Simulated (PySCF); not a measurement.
# C₅H₈F₃NO: geometry relaxation

C₅H₈F₃NO, computed with PBE0-D3(BJ)/def2-SVP geometry optimisation, gas phase (PySCF 2.14.0).

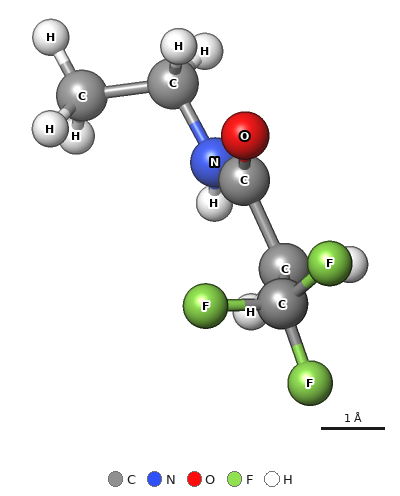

The structure as given in the input (ball-and-stick view, seen at a tilt). Bond lengths as drawn: C–C 1.51 to 1.57 Å, C–F 1.32 to 1.35 Å, C–H 1.07 to 1.12 Å, C–N 1.31 to 1.46 Å, C–O 1.20 Å and H–N 0.99 Å.

**The input**
```
{"job": {"xc": "PBE0", "basis": "def2-SVP", "d3": "d3bj", "grid": 1, "shake": 0.01, "kind": "geom"}, "charge": 0, "multiplicity": 1}
C      2.839840     0.427510    -0.411080
C      1.893080    -0.660300     0.076760
N      0.582550    -0.591390    -0.573270
C     -0.496500    -0.323200     0.112620
O     -0.586780    -0.191640     1.301700
C     -1.777990    -0.256170    -0.791650
C     -2.841460     0.615900    -0.178910
F     -3.359690     0.131290     0.934670
F     -2.413770     1.859340     0.102960
F     -3.882620     0.763790    -1.032090
H      2.369400     1.423040    -0.205250
H      3.782160     0.395050     0.101580
H      2.963790     0.370820    -1.495490
H      2.329360    -1.632900    -0.110550
H      1.712820    -0.566370     1.150730
H      0.587910    -0.652030    -1.561780
H     -1.531300     0.158210    -1.773800
H     -2.198330    -1.258970    -0.897660
```

The first line tells a small driver script what to run in PySCF; the rest is the geometry in Å.

Run on 1 CPU thread, shared host.

Run as:
```bash
OMP_NUM_THREADS=1 python <driver script> task.json out
```

**Output**
```
step   0  E = -623.77678364  max force = 0.065490
step   1  E = -623.78366961  max force = 0.015685
step   2  E = -623.78380077  max force = 0.013603
step   3  E = -623.78423444  max force = 0.004304
step   4  E = -623.78442771  max force = 0.001945
step   5  E = -623.78446646  max force = 0.001534
step   6  E = -623.78445866  max force = 0.001497
step   7  E = -623.78450315  max force = 0.000416
step   8  E = -623.78452395  max force = 0.000315
step   9  E = -623.78455375  max force = 0.000461
step  10  E = -623.78459763  max force = 0.000664
step  11  E = -623.78459967  max force = 0.001593
step  12  E = -623.78463053  max force = 0.000654
step  13  E = -623.78465499  max force = 0.000459
step  14  E = -623.78468797  max force = 0.000499
step  15  E = -623.78471158  max force = 0.001434
step  16  E = -623.78479425  max force = 0.000898
step  17  E = -623.78487919  max force = 0.000465
step  18  E = -623.78490205  max force = 0.000397
step  19  E = -623.78491216  max force = 0.000883
step  20  E = -623.78493090  max force = 0.000703
step  21  E = -623.78495994  max force = 0.001192
step  22  E = -623.78499267  max force = 0.000903
step  23  E = -623.78501118  max force = 0.000858
step  24  E = -623.78502913  max force = 0.000914
step  25  E = -623.78504192  max force = 0.002595
step  26  E = -623.78507379  max force = 0.001870
step  27  E = -623.78507900  max force = 0.002528
step  28  E = -623.78511356  max force = 0.001223
step  29  E = -623.78512769  max force = 0.001031
step  30  E = -623.78512739  max force = 0.001028
step  31  E = -623.78513619  max force = 0.000566
step  32  E = -623.78513804  max force = 0.000363
optimisation converged
```

**Trajectory as extended XYZ (Å, eV, eV/Å), 12 of the 33 frames kept, from step=0 to step=32**
```
18
Properties=species:S:1:pos:R:3:forces:R:3 step=0 energy=-16973.83085
C     2.8398    0.4275   -0.4111   -1.7714   0.7932   0.0080
C     1.8931   -0.6603    0.0768   -0.2580   0.5321  -0.3149
N     0.5826   -0.5914   -0.5733    3.1473  -0.3273   0.4045
C    -0.4965   -0.3232    0.1126   -3.3676   0.1778  -0.6735
O    -0.5868   -0.1916    1.3017    0.3251   0.1482   1.1320
C    -1.7780   -0.2562   -0.7916    0.7087   0.4537   0.8609
C    -2.8415    0.6159   -0.1789   -0.7958   0.8412   0.0138
F    -3.3597    0.1313    0.9347    0.1067  -0.4226   0.2578
F    -2.4138    1.8593    0.1030    0.2313  -0.3751  -0.2863
F    -3.8826    0.7638   -1.0321    0.3894  -0.1267  -0.1092
H     2.3694    1.4230   -0.2052    0.3548  -0.4589  -0.0685
H     3.7822    0.3951    0.1016    0.8863  -0.1296   0.2794
H     2.9638    0.3708   -1.4955    0.3350  -0.0771  -0.2504
H     2.3294   -1.6329   -0.1105    0.2327  -0.7047  -0.0478
H     1.7128   -0.5664    1.1507   -0.0869  -0.0359   0.1523
H     0.5879   -0.6520   -1.5618   -0.3081  -0.0236  -1.0170
H    -1.5313    0.1582   -1.7738   -0.0820  -0.0366  -0.2225
H    -2.1983   -1.2590   -0.8977   -0.0474  -0.2280  -0.1186
18
Properties=species:S:1:pos:R:3:forces:R:3 step=3 energy=-16974.03360
C     2.8516    0.5311   -0.3228   -0.1095   0.0419  -0.0411
C     1.9156   -0.5826    0.1157   -0.1006   0.0665   0.1002
N     0.6316   -0.5402   -0.5482    0.0089  -0.0003  -0.1922
C    -0.5402   -0.2965    0.0960    0.1368   0.0636   0.0676
O    -0.6174   -0.1167    1.2908   -0.0766  -0.0214   0.1054
C    -1.7644   -0.3010   -0.8135    0.0544  -0.0354   0.0232
C    -2.9228    0.4977   -0.2695   -0.2213   0.1775   0.1630
F    -3.4262   -0.0101    0.8478    0.0244  -0.1691   0.0190
F    -2.5838    1.7616   -0.0198    0.1555   0.0977  -0.0637
F    -3.9204    0.5334   -1.1678    0.0869  -0.0913  -0.1030
H     2.4127    1.5188   -0.1092    0.0254  -0.0454  -0.0106
H     3.8110    0.4590    0.2072    0.0473  -0.0058   0.0359
H     3.0667    0.4784   -1.4027   -0.0053   0.0057   0.0031
H     2.3885   -1.5656   -0.0469   -0.0175  -0.0393  -0.0255
H     1.6952   -0.5031    1.1892    0.0053  -0.0058   0.0255
H     0.6179   -0.6183   -1.5551   -0.0024  -0.0331  -0.0919
H    -1.5288    0.0964   -1.8105    0.0037   0.0257  -0.0283
H    -2.1085   -1.3373   -0.9483   -0.0152  -0.0314   0.0135
18
Properties=species:S:1:pos:R:3:forces:R:3 step=6 energy=-16974.03970
C     2.8354    0.5354   -0.3174   -0.0004  -0.0020  -0.0011
C     1.9056   -0.5873    0.1092    0.0322  -0.0136  -0.0211
N     0.6304   -0.5483   -0.5685    0.0057   0.0239   0.0117
C    -0.5311   -0.3097    0.0943   -0.0071   0.0273  -0.0047
O    -0.5975   -0.1427    1.2927   -0.0527  -0.0144   0.0135
C    -1.7607   -0.3075   -0.8040   -0.0189   0.0170   0.0047
C    -2.9076    0.5141   -0.2646   -0.0711   0.0696   0.0434
F    -3.4249    0.0139    0.8493    0.0187  -0.0770   0.0298
F    -2.5423    1.7732   -0.0221    0.0718   0.0293  -0.0167
F    -3.8951    0.5598   -1.1729    0.0309  -0.0371  -0.0573
H     2.3879    1.5172   -0.1020    0.0015  -0.0011   0.0015
H     3.7933    0.4691    0.2200   -0.0003   0.0002   0.0022
H     3.0577    0.4903   -1.3960   -0.0006   0.0020   0.0004
H     2.3836   -1.5682   -0.0575    0.0033  -0.0011  -0.0063
H     1.6750   -0.5161    1.1817   -0.0009  -0.0043  -0.0088
H     0.6134   -0.6300   -1.5766   -0.0005  -0.0087   0.0028
H    -1.5260    0.0830   -1.8050   -0.0031  -0.0091  -0.0064
H    -2.1192   -1.3410   -0.9281   -0.0085  -0.0007   0.0124
18
Properties=species:S:1:pos:R:3:forces:R:3 step=9 energy=-16974.04228
C     2.8296    0.5345   -0.3103    0.0040  -0.0003   0.0038
C     1.9066   -0.6012    0.0962   -0.0109   0.0006   0.0024
N     0.6245   -0.5468   -0.5675    0.0076   0.0097  -0.0050
C    -0.5367   -0.3229    0.1013   -0.0061   0.0022   0.0070
O    -0.6080   -0.1746    1.3021    0.0143  -0.0172  -0.0090
C    -1.7667   -0.3146   -0.7955    0.0073   0.0094  -0.0069
C    -2.8933    0.5414   -0.2685    0.0237  -0.0117  -0.0215
F    -3.4253    0.0607    0.8476   -0.0050   0.0178  -0.0012
F    -2.4910    1.7928   -0.0394   -0.0173  -0.0087   0.0094
F    -3.8716    0.5994   -1.1861   -0.0087   0.0142   0.0122
H     2.3821    1.5090   -0.0646   -0.0007   0.0001   0.0015
H     3.7931    0.4568    0.2154   -0.0013  -0.0021  -0.0003
H     3.0403    0.5185   -1.3920   -0.0001   0.0000   0.0003
H     2.3841   -1.5766   -0.1020   -0.0001   0.0010  -0.0024
H     1.6869   -0.5587    1.1723    0.0010  -0.0039   0.0017
H     0.5999   -0.6203   -1.5760   -0.0016  -0.0012   0.0010
H    -1.5292    0.0507   -1.8052   -0.0018  -0.0122  -0.0033
H    -2.1471   -1.3430   -0.8953   -0.0043   0.0024   0.0105
18
Properties=species:S:1:pos:R:3:forces:R:3 step=12 energy=-16974.04438
C     2.8213    0.5286   -0.2967   -0.0065   0.0038   0.0003
C     1.9032   -0.6223    0.0770    0.0034   0.0020  -0.0026
N     0.6196   -0.5550   -0.5826    0.0032  -0.0012   0.0016
C    -0.5370   -0.3409    0.0970   -0.0016   0.0246  -0.0024
O    -0.5976   -0.2078    1.3001   -0.0094  -0.0205   0.0079
C    -1.7759   -0.3212   -0.7874   -0.0067   0.0046  -0.0028
C    -2.8725    0.5786   -0.2691   -0.0292   0.0284   0.0144
F    -3.4074    0.1418    0.8633    0.0074  -0.0250   0.0141
F    -2.4331    1.8225   -0.0695    0.0336   0.0241  -0.0121
F    -3.8600    0.6491   -1.1757    0.0106  -0.0182  -0.0166
H     2.3693    1.4934   -0.0217    0.0027  -0.0042  -0.0001
H     3.7853    0.4395    0.2262    0.0019  -0.0028   0.0017
H     3.0312    0.5458   -1.3785   -0.0006  -0.0012   0.0002
H     2.3842   -1.5896   -0.1496   -0.0006  -0.0010  -0.0065
H     1.6852   -0.6111    1.1543    0.0001  -0.0049   0.0003
H     0.5901   -0.6144   -1.5918   -0.0006  -0.0016  -0.0021
H    -1.5432    0.0096   -1.8099    0.0013  -0.0084  -0.0036
H    -2.1844   -1.3414   -0.8528   -0.0090   0.0015   0.0081
18
Properties=species:S:1:pos:R:3:forces:R:3 step=15 energy=-16974.04658
C     2.8105    0.5180   -0.2850    0.0015   0.0002   0.0024
C     1.8979   -0.6460    0.0607    0.0246  -0.0032  -0.0167
N     0.6140   -0.5696   -0.5970   -0.0126   0.0010  -0.0069
C    -0.5361   -0.3520    0.0921    0.0320   0.0174   0.0008
O    -0.5799   -0.2258    1.2967   -0.0738  -0.0097   0.0228
C    -1.7851   -0.3229   -0.7779    0.0116   0.0045   0.0107
C    -2.8514    0.6177   -0.2688   -0.0181   0.0101   0.0006
F    -3.3746    0.2298    0.8866    0.0158  -0.0004   0.0036
F    -2.3781    1.8568   -0.1186    0.0139   0.0068  -0.0082
F    -3.8529    0.6821   -1.1602    0.0023  -0.0075  -0.0067
H     2.3539    1.4732    0.0142    0.0010  -0.0015   0.0008
H     3.7749    0.4206    0.2360    0.0007  -0.0015   0.0000
H     3.0202    0.5631   -1.3659   -0.0003  -0.0017  -0.0002
H     2.3824   -1.6059   -0.1888    0.0024   0.0028  -0.0093
H     1.6805   -0.6604    1.1381   -0.0014  -0.0057  -0.0088
H     0.5807   -0.6151   -1.6068    0.0031  -0.0064   0.0025
H    -1.5599   -0.0241   -1.8118    0.0073  -0.0112  -0.0003
H    -2.2189   -1.3343   -0.8108   -0.0102   0.0061   0.0128
18
Properties=species:S:1:pos:R:3:forces:R:3 step=17 energy=-16974.05114
C     2.7945    0.5078   -0.2630    0.0009   0.0058   0.0056
C     1.8959   -0.6797    0.0369   -0.0033   0.0031   0.0023
N     0.6029   -0.5867   -0.6012   -0.0048   0.0128   0.0045
C    -0.5395   -0.3670    0.1004    0.0109   0.0065   0.0053
O    -0.5787   -0.2499    1.3063    0.0033  -0.0174  -0.0071
C    -1.7952   -0.3312   -0.7589   -0.0079   0.0170  -0.0132
C    -2.8200    0.6723   -0.2866    0.0173  -0.0239  -0.0227
F    -3.3271    0.3726    0.9009   -0.0122   0.0044   0.0030
F    -2.3014    1.9013   -0.2229   -0.0096   0.0142   0.0056
F    -3.8380    0.7165   -1.1603   -0.0005   0.0049   0.0116
H     2.3342    1.4428    0.0893    0.0000   0.0013  -0.0010
H     3.7666    0.3938    0.2400   -0.0011  -0.0027  -0.0013
H     2.9885    0.6077   -1.3432    0.0012  -0.0003  -0.0001
H     2.3845   -1.6220   -0.2652    0.0019   0.0054  -0.0040
H     1.6927   -0.7470    1.1151    0.0018  -0.0028   0.0008
H     0.5586   -0.6091   -1.6113    0.0016  -0.0117   0.0021
H    -1.5731   -0.0917   -1.8087    0.0026  -0.0172  -0.0021
H    -2.2674   -1.3252   -0.7350   -0.0021   0.0004   0.0108
18
Properties=species:S:1:pos:R:3:forces:R:3 step=20 energy=-16974.05255
C     2.7796    0.5377   -0.2453   -0.0009  -0.0038  -0.0041
C     1.9010   -0.6719    0.0251    0.0021  -0.0069  -0.0020
N     0.6038   -0.5868   -0.6057    0.0131   0.0161   0.0097
C    -0.5375   -0.3868    0.1030   -0.0252   0.0055  -0.0228
O    -0.5744   -0.2843    1.3100    0.0163  -0.0010   0.0066
C    -1.7988   -0.3567   -0.7500    0.0135  -0.0361   0.0017
C    -2.8083    0.6726   -0.3027    0.0062   0.0186   0.0175
F    -3.3106    0.4138    0.8972   -0.0046  -0.0011  -0.0200
F    -2.2761    1.8982   -0.2756   -0.0112  -0.0158  -0.0053
F    -3.8317    0.7035   -1.1701    0.0087   0.0073   0.0108
H     2.3088    1.4564    0.1348   -0.0025   0.0009   0.0021
H     3.7557    0.4214    0.2495    0.0008   0.0073   0.0024
H     2.9674    0.6695   -1.3231   -0.0019   0.0033   0.0006
H     2.4052   -1.5954   -0.3073   -0.0005  -0.0031   0.0027
H     1.7054   -0.7740    1.1019   -0.0011   0.0021   0.0010
H     0.5554   -0.6079   -1.6155   -0.0055   0.0024   0.0000
H    -1.5815   -0.1622   -1.8098   -0.0091   0.0066  -0.0006
H    -2.2852   -1.3419   -0.6836    0.0015  -0.0023  -0.0006
18
Properties=species:S:1:pos:R:3:forces:R:3 step=23 energy=-16974.05473
C     2.7258    0.6929   -0.2231    0.0041  -0.0005  -0.0016
C     1.9297   -0.5801    0.0092    0.0014   0.0114   0.0015
N     0.6269   -0.5566   -0.6152   -0.0034  -0.0441  -0.0111
C    -0.5211   -0.4527    0.1023    0.0119   0.0125   0.0072
O    -0.5558   -0.3783    1.3118   -0.0103  -0.0017   0.0043
C    -1.7897   -0.4793   -0.7384   -0.0012  -0.0126   0.0043
C    -2.8002    0.5631   -0.3209   -0.0049  -0.0109   0.0196
F    -3.3206    0.3235    0.8758    0.0100   0.0074  -0.0110
F    -2.2611    1.7856   -0.3028    0.0012   0.0037  -0.0033
F    -3.8110    0.5896   -1.2016   -0.0103  -0.0053  -0.0036
H     2.1944    1.5648    0.1860   -0.0012   0.0010   0.0007
H     3.7087    0.6282    0.2678   -0.0014   0.0011   0.0007
H     2.9008    0.8713   -1.2963   -0.0013   0.0022   0.0001
H     2.4901   -1.4581   -0.3547   -0.0021   0.0001  -0.0002
H     1.7461   -0.7294    1.0827   -0.0005   0.0035   0.0000
H     0.5722   -0.5843   -1.6244    0.0016   0.0222  -0.0027
H    -1.5919   -0.3310   -1.8092    0.0073   0.0078   0.0017
H    -2.2653   -1.4642   -0.6163   -0.0007   0.0026  -0.0065
18
Properties=species:S:1:pos:R:3:forces:R:3 step=26 energy=-16974.05644
C     2.5841    1.0216   -0.1949   -0.0164   0.0067   0.0014
C     1.9805   -0.3606   -0.0110   -0.0292   0.0106   0.0168
N     0.6787   -0.4957   -0.6237   -0.0162  -0.0402  -0.0962
C    -0.4648   -0.5857    0.1017    0.0741   0.0015   0.0878
O    -0.4915   -0.5802    1.3141   -0.0590  -0.0066   0.0061
C    -1.7344   -0.7267   -0.7255    0.0072   0.0430   0.0029
C    -2.7899    0.2854   -0.3417    0.0077  -0.0248  -0.0407
F    -3.3109    0.0557    0.8556    0.0001   0.0011   0.0240
F    -2.2945    1.5273   -0.3469   -0.0111   0.0021  -0.0054
F    -3.7927    0.2555   -1.2318    0.0068  -0.0043   0.0263
H     1.9346    1.7902    0.2496    0.0028   0.0019   0.0006
H     3.5694    1.0815    0.2915    0.0034  -0.0021  -0.0043
H     2.7215    1.2655   -1.2606    0.0045   0.0016  -0.0014
H     2.6535   -1.1353   -0.4162    0.0018   0.0012  -0.0004
H     1.8332   -0.5780    1.0564    0.0030  -0.0006  -0.0005
H     0.6138   -0.4727   -1.6324    0.0090   0.0217  -0.0101
H    -1.5574   -0.6159   -1.8045    0.0147  -0.0050   0.0058
H    -2.1551   -1.7268   -0.5471   -0.0033  -0.0078  -0.0127
18
Properties=species:S:1:pos:R:3:forces:R:3 step=29 energy=-16974.05790
C     2.5693    1.0567   -0.2053   -0.0009   0.0066  -0.0011
C     1.9873   -0.3344   -0.0199   -0.0220   0.0025   0.0229
N     0.6846   -0.4886   -0.6257   -0.0216  -0.0089  -0.0530
C    -0.4552   -0.5968    0.1046    0.0500  -0.0076   0.0285
O    -0.4820   -0.6069    1.3166   -0.0041  -0.0014   0.0035
C    -1.7237   -0.7446   -0.7237   -0.0040  -0.0003  -0.0067
C    -2.7955    0.2430   -0.3261   -0.0075  -0.0096   0.0240
F    -3.2802    0.0151    0.8874    0.0080  -0.0041   0.0004
F    -2.3318    1.4968   -0.3572    0.0108   0.0141   0.0022
F    -3.8199    0.1785   -1.1879   -0.0092  -0.0112  -0.0144
H     1.9136    1.8161    0.2456   -0.0007   0.0033  -0.0011
H     3.5580    1.1291    0.2727   -0.0021  -0.0022   0.0003
H     2.6969    1.3038   -1.2716   -0.0040   0.0035   0.0003
H     2.6708   -1.0975   -0.4298   -0.0027  -0.0011  -0.0009
H     1.8495   -0.5566    1.0478    0.0015   0.0009   0.0040
H     0.6125   -0.4360   -1.6328    0.0023   0.0079  -0.0079
H    -1.5476   -0.6182   -1.8010    0.0031   0.0061  -0.0002
H    -2.1283   -1.7545   -0.5612    0.0032   0.0014  -0.0006
18
Properties=species:S:1:pos:R:3:forces:R:3 step=32 energy=-16974.05819
C     2.5423    1.1066   -0.2246   -0.0023   0.0018   0.0001
C     1.9930   -0.2973   -0.0356   -0.0042   0.0011   0.0011
N     0.6924   -0.4807   -0.6377    0.0046   0.0074   0.0073
C    -0.4374   -0.6183    0.1028   -0.0130  -0.0067  -0.0043
O    -0.4542   -0.6453    1.3148    0.0186  -0.0022  -0.0065
C    -1.7108   -0.7747   -0.7167   -0.0027   0.0086  -0.0072
C    -2.7944    0.1895   -0.2946    0.0023   0.0018  -0.0059
F    -3.2519   -0.0503    0.9264   -0.0004  -0.0089   0.0028
F    -2.3538    1.4524   -0.3307   -0.0012  -0.0085   0.0057
F    -3.8332    0.1076   -1.1383    0.0019   0.0014   0.0027
H     1.8714    1.8521    0.2273   -0.0011   0.0007   0.0018
H     3.5306    1.2014    0.2500    0.0005   0.0024  -0.0012
H     2.6603    1.3553   -1.2916    0.0002   0.0030  -0.0002
H     2.6927   -1.0452   -0.4460    0.0006   0.0009  -0.0020
H     1.8624   -0.5213    1.0326    0.0018  -0.0003   0.0002
H     0.6107   -0.4083   -1.6429   -0.0013   0.0027   0.0003
H    -1.5448   -0.6246   -1.7927   -0.0051  -0.0047   0.0008
H    -2.0972   -1.7938   -0.5699    0.0008  -0.0005   0.0044
```

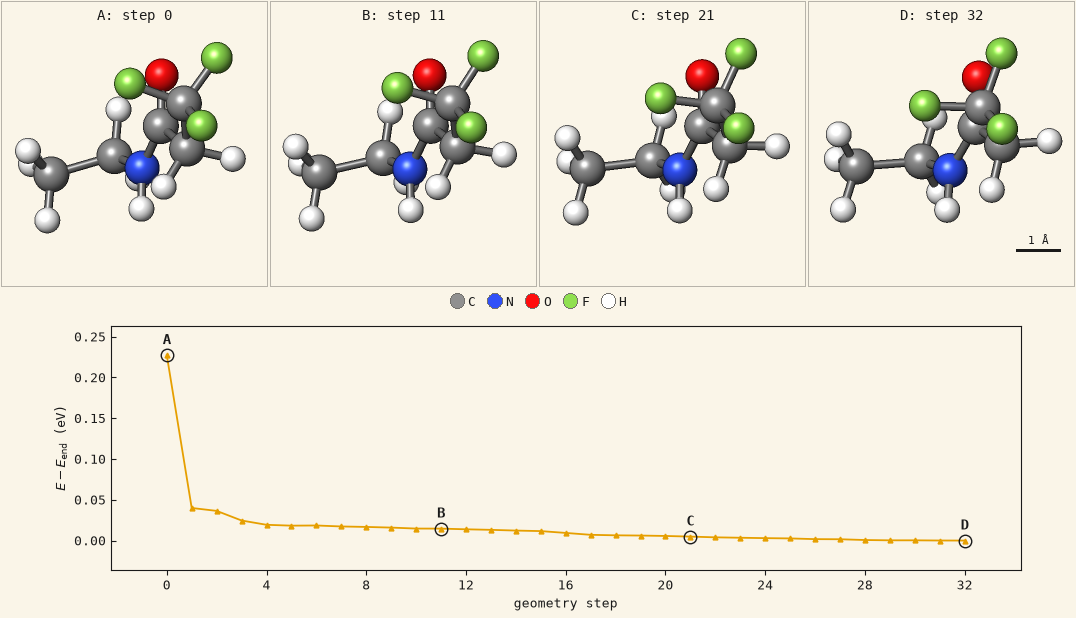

Frames of the relaxation (ball-and-stick view, seen at a tilt) above the curves, on which the letters mark them (steps are counted from 0).

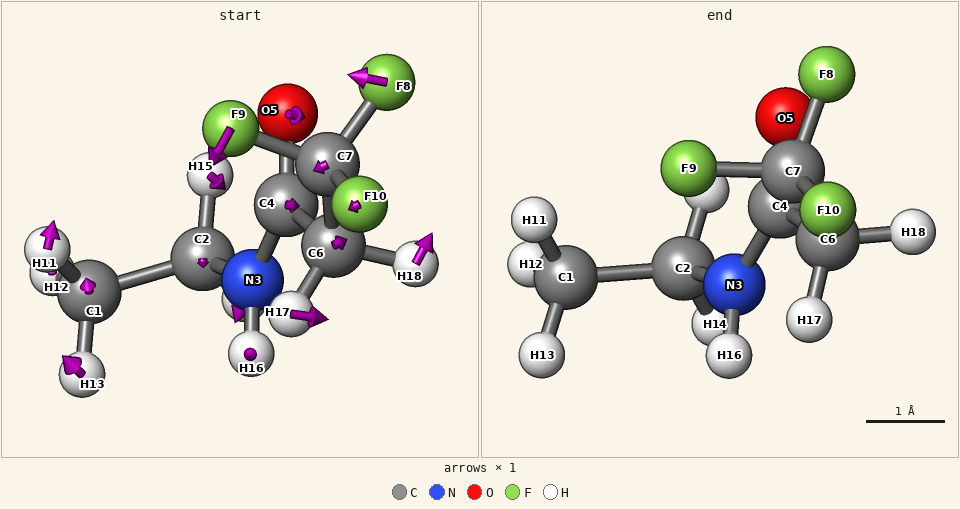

Before (left) and after (right) the relaxation, at one scale (ball-and-stick view, seen at a tilt). The pink arrows give the displacements, at true length. After 32 geometry steps the energy has fallen by 0.227 eV. The largest force component goes from 3.4 to 0.019 eV/Å. F9 moves most after the best rigid fit: 0.60 Å. By element the largest moves are F 0.60 Å, H 0.52 Å, O 0.31 Å, C 0.23 Å, N 0.06 Å. Among the contacts that change: N3–C4 1.306 → 1.358 Å, C4–C6 1.570 → 1.522 Å, C1–H12 1.073 → 1.100 Å, C2–H14 1.082 → 1.103 Å. Among the angles that change: H12–C1–H13 111.9° → 107.6°, C4–N3–H16 122.8° → 118.8°, N3–C4–O5 127.2° → 124.0°. (Atoms are counted from 1 in the order of the input.)

**Key numbers**

```csv
quantity,value
outcome,converged
total energy,−623.785138 hartree
dipole moment,4.74 D
point group,C1
wall time,24 min
peak memory,0.74 GiB
```

Hardware used: one thread of Intel Xeon at 2.5 GHz. The machine was shared with other jobs.
